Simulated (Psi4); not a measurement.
**Polarizability calculation, with input and output: SiH₃O (charge −1)**

SiH₃O, charge −1, SMILES [O-][SiH3], computed with CC2/pcseg-1, RHF (Psi4 1.11).

The run did not end well. The geometry comes from this level: GFN2-xTB.

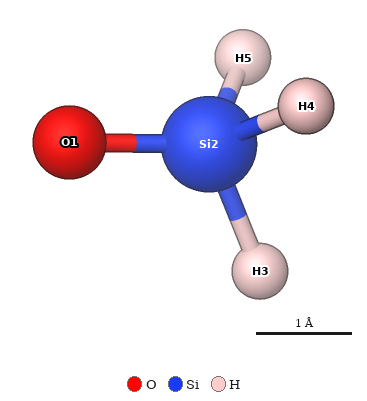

Fig. 1: The input geometry (ball-and-stick view, seen at a tilt; atoms are numbered from 1 in the order of the input). Bond lengths as drawn: H–Si 1.52 Å and O–Si 1.53 Å.

**Input file (input.inp)**
```
memory 1600 MB

molecule {
  -1 1
  O     -2.72908578     0.51285277     1.32299726
  Si    -0.15628035     0.02947973     0.07521110
  H     -0.19736300    -0.46755604    -2.74501617
  H      1.31870758    -2.21969120     1.06093004
  H      1.76402154     2.14491474     0.28587777
  units au
}

set basis pcseg-1
set scf_type pk
set freeze_core true
set omega [589, nm]
set maxiter 2

e = properties('cc2', properties=['polarizability'])
print_variables()
```

Machine: 1 thread of AMD EPYC (Zen 5), 16 GiB of memory available, shared host.

Command:
```bash
psi4 -n 1 input.inp input.out
```

**Log**
```
Psi4 1.11 release

   => Loading Basis Set <=

    Name: PCSEG-1
    Role: ORBITAL
    Keyword: BASIS

         ---------------------------------------------------------
                                   SCF
                              RHF Reference
                        1 Threads,   1525 MiB Core
         ---------------------------------------------------------

  ==> Geometry <==

    Molecular point group: c1
    Full point group: C1

    Geometry (in Bohr), charge = -1, multiplicity = 1:

       Center              X                  Y                   Z               Mass
    ------------   -----------------  -----------------  -----------------  -----------------
         O           -1.769079606883     0.332383461219     0.857924227344    15.994914619570
         SI           0.803725823117    -0.150989578781    -0.389861932656    27.976926534650
         H            0.762643173117    -0.648025348781    -3.210089202656     1.007825032230
         H            2.278713753117    -2.400160508781     0.595857007344     1.007825032230
         H            2.724027713117     1.964445431219    -0.179195262656     1.007825032230

  Running in c1 symmetry.

  Rotational constants: A =      3.00864  B =      0.54359  C =      0.54356 [cm^-1]
  Rotational constants: A =  90196.63643  B =  16296.36156  C =  16295.54326 [MHz]
  Nuclear repulsion =   58.863469220190268

  Charge       = -1
  Multiplicity = 1
  Electrons    = 26
  Nalpha       = 13
  Nbeta        = 13

  ==> Algorithm <==

  SCF Algorithm Type is PK.
  DIIS enabled.
  MOM disabled.
  Fractional occupation disabled.
  Guess Type is SAD.
  Energy threshold   = 1.00e-10
  Density threshold  = 1.00e-10
  Integral threshold = 1.00e-12

  ==> Primary Basis <==

  Basis Set: PCSEG-1
    Blend: PCSEG-1
    Number of shells: 23
    Number of basis functions: 47
    Number of Cartesian functions: 49
    Spherical Harmonics?: true
    Max angular momentum: 2

  ==> Integral Setup <==

  Using in-core PK algorithm.
   Calculation information:
      Number of atoms:                   5
      Number of AO shells:              23
      Number of primitives:             50
      Number of atomic orbitals:        49
      Number of basis functions:        47

      Integral cutoff                 1.00e-12
      Number of threads:                 1

  Performing in-core PK
  Using 1273512 doubles for integral storage.
  We computed 37864 shell quartets total.
  Whereas there are 38226 unique shell quartets.

  ==> DiskJK: Disk-Based J/K Matrices <==

    J tasked:                  Yes
    K tasked:                  Yes
    wK tasked:                  No
    Memory [MiB]:             1144
    Schwarz Cutoff:          1E-12

  Minimum eigenvalue in the overlap matrix is 1.1516045948E-02.
  Reciprocal condition number of the overlap matrix is 2.7755126525E-03.
    Using symmetric orthogonalization.

  ==> Pre-Iterations <==

  SCF Guess: Superposition of Atomic Densities via on-the-fly atomic UHF (no occupation information).

   -------------------------
    Irrep   Nso     Nmo
   -------------------------
     A         47      47
   -------------------------
    Total      47      47
   -------------------------

  ==> Iterations <==

                        Total Energy        Delta E     RMS |[F,P]|

   @RHF iter SAD:  -364.65165268547798   -3.64652e+02   0.00000e+00
   @RHF iter   1:  -365.32832661616715   -6.76674e-01   1.35245e-02 DIIS/ADIIS
   @RHF iter   2:  -365.39492371874849   -6.65971e-02   1.18008e-02 DIIS/ADIIS

PsiException: Could not converge SCF iterations in 2 iterations.

  Failed to converge.

psi4.driver.p4util.exceptions.SCFConvergenceError: Could not converge SCF iterations in 2 iterations.

Printing out the relevant lines from the Psithon --> Python processed input file:
    core.set_global_option("BASIS", "pcseg-1")
    core.set_global_option("SCF_TYPE", "pk")
    core.set_global_option("FREEZE_CORE", "true")
    core.set_global_option("OMEGA", [589, "nm"])
    core.set_global_option("MAXITER", 2)
--> e = properties('cc2', properties=['polarizability'])
    print_variables()

!-----------------------------------------------------!
!                                                     !
!  Could not converge SCF iterations in 2 iterations. !
!                                                     !
!-----------------------------------------------------!

    Psi4 run time: 0:00:00.50
```

**What the run reported**

| quantity | value |
| --- | --- |
| outcome | not converged |
| wall time | 1.4 s |
| peak memory | 0.2 GiB |

**Diagnosis**

Some settings of this run were drawn to be unusual or wrong (maxiter set to 2). The run did not converge: “Could not converge SCF iterations in 2 iterations.” Its last values are not results.
